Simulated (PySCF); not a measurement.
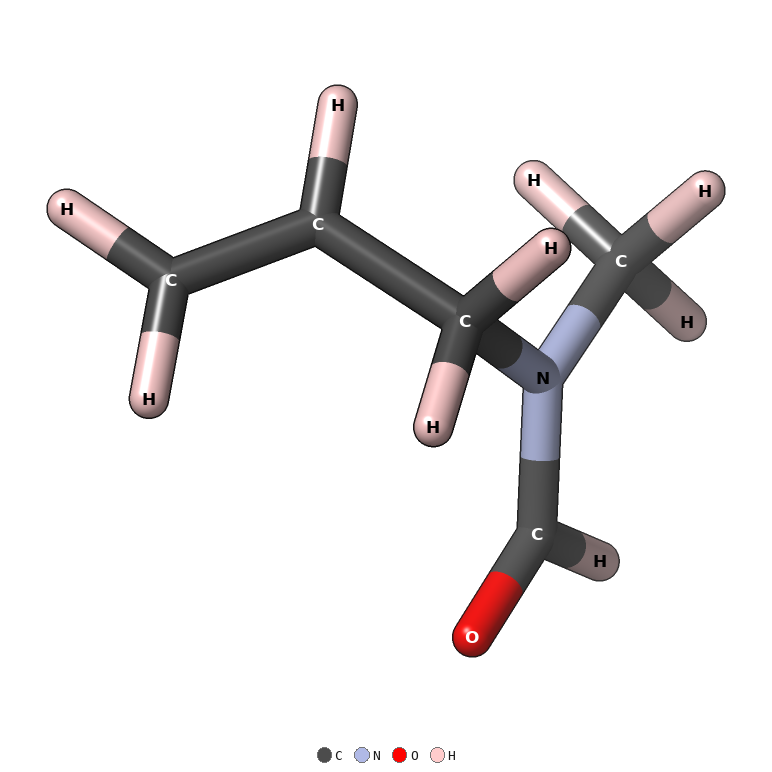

Rendered structure (stick style).

Geometry: an end point of a reaction path computed with GFN2-xTB.

Description:

The molecule is C₅H₉NO. SMILES: `C=CCN(C)C=O`. It has no ring. Among its groups: amide, alkene. Coordination: 3 C trigonal planar; 2 C tetrahedral; 1 N trigonal planar.

The PBE0/pcSseg-1 NMR shielding run behind this (16 atoms in its input) needed 14 s (wall time) on one thread (processor not recorded).
